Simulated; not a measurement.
## Electronic structure of CH6MoN2O (SMILES [CH3][Mo](=[NH])(=[NH])[OH]) in real space

```xyz
11

C    -1.5232    0.3728    0.4345
Mo    0.4194   -0.2561   -0.1034
N     1.2765   -0.2743    1.3931
N     0.9837    0.9881   -1.1592
O     0.3700   -1.9614   -0.9214
H    -1.5113    1.3434    0.9310
H    -1.9485   -0.3697    1.1155
H    -2.1335    0.4428   -0.4701
H     1.9980   -0.0144    2.0504
H     1.6160    1.7438   -1.3869
H     0.5185   -2.0719   -1.8631
```

Geometry: PBE0-D4/def2-TZVP; core potentials replace the inner electrons of Mo.

Computed with RKS PBE0-D4/def2-TZVPP.

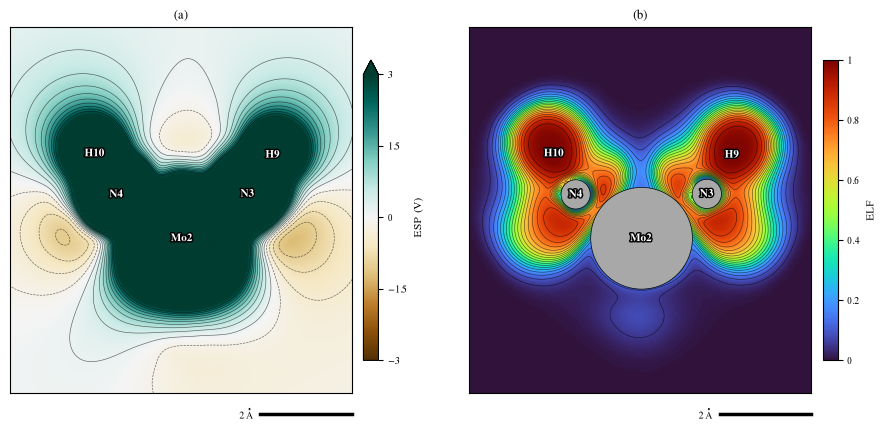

Figure 1. (a) electrostatic potential; (b) electron localisation function on the plane of atoms Mo2, N4 and H10. Grey discs cover the atomic cores in the ELF map.

> What does the map show?

- The plane passes through Mo, N and H nuclei.
- Mo–N (1.72 Å): the ELF peaks at about 0.75 in the valence shell of N, 0.5 Å from its nucleus, and drops to about 0.40 between the two atoms.
- N–H (1.01 Å): the ELF climbs to about 1 towards the hydrogen, as it does in any bond to H: a covalent bond by its length.
- In this plane, outside the dense part of the molecule, the potential is most negative (−1.2 V) near N3.

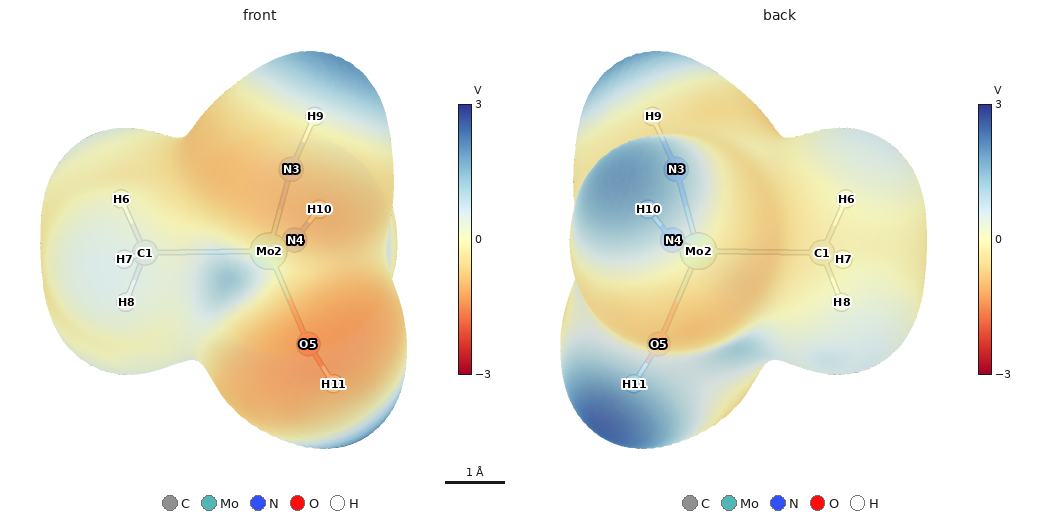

Figure 2. The molecular electrostatic potential painted on the density surface at 0.002 e/bohr³, seen from the front and from behind; the colour scale runs from red (negative) to blue (positive).

> Describe the electrostatic potential map.

The most negative region (about −1.4 V) lies over O5, the most positive (about +2.5 V) over H11. O5 is a likely acceptor of a hydrogen bond.

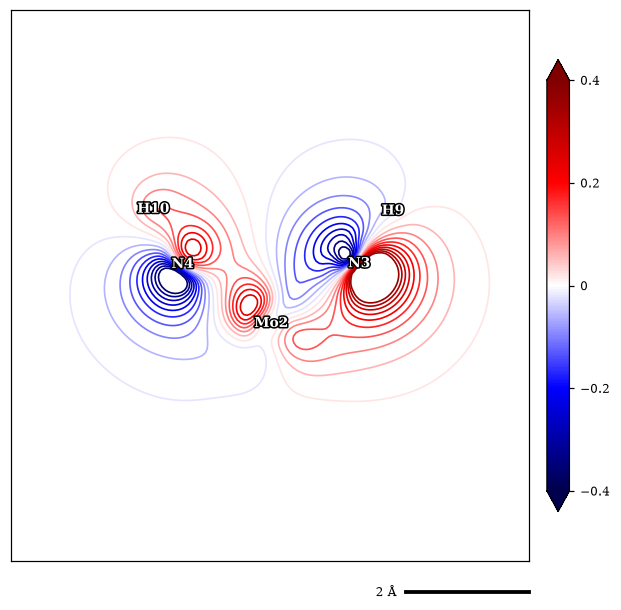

Figure 3. The HOMO on the plane of atoms Mo2, N4 and H10 (values in Å⁻³ᐟ²; the overall sign is arbitrary).

> Describe this orbital and give its energy.

By Hirshfeld shares it lies mainly on N3 (about 40 %), N4 (about 20 %), Mo2 (about 15 %), O5 (about 10 %) and C1 (about 10 %). Its energy is −7.64 eV.

Cost: the PBE0-D4/def2-TZVPP single point behind this (11 atoms in its input) took 2.9 s of wall time on 4 threads of Arm Neoverse V2. The command was `dft run in.yaml --threads 4 --pin off --events-out ev --progress --plain --max-ram 10444MiB`. The host was shared, and the program was a development build.
